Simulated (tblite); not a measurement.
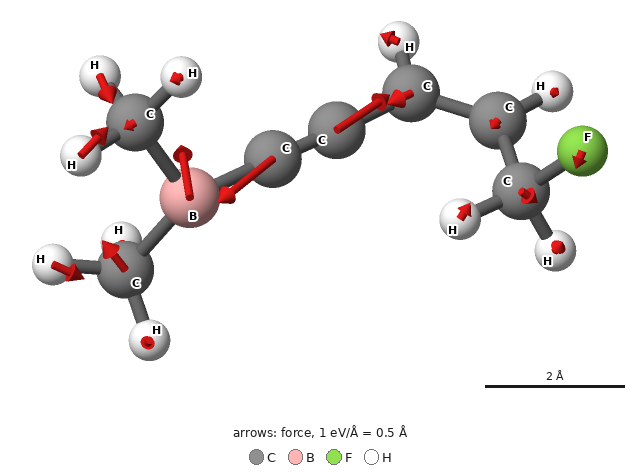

Starting geometry of C₇H₁₀BF with the computed forces as red arrows. A ball-and-stick model, seen at a tilt.

Level of theory: GFN2-xTB geometry optimisation, gas phase in tblite 0.8.0. 

### Is this structure relaxed? If not, where do the atoms go?

It isn't relaxed: the largest force vector, on a C atom, is 2.71 eV/Å. The final displacements have little in common with the starting forces (cosine between the two patterns 0.22). Over 108 geometry steps the energy falls by 15.6 kcal/mol. The atom that moves furthest after the best rigid fit is an H atom (0.59 Å). Largest moves by element: H 0.59 Å, B 0.50 Å, F 0.48 Å, C 0.34 Å. Some distances before and after: B–C 1.559 → 1.503 Å, C–H 1.132 → 1.091 Å, C–C 1.435 → 1.406 Å, C–H 1.110 → 1.088 Å. Among the angles between lasting bonds that change: B–C–H 104.5° → 112.8°, H–C–H 113.4° → 106.1°, C–B–C 114.5° → 121.4°. Among other motions, groups turn about C–C by about 30°.

The GFN2-xTB geometry optimisation behind this (19 atoms in its input) took 1.2 s of wall time on one thread of Arm Neoverse N1, with a peak memory of 0.18 GiB. The host was shared, so the time is rough.
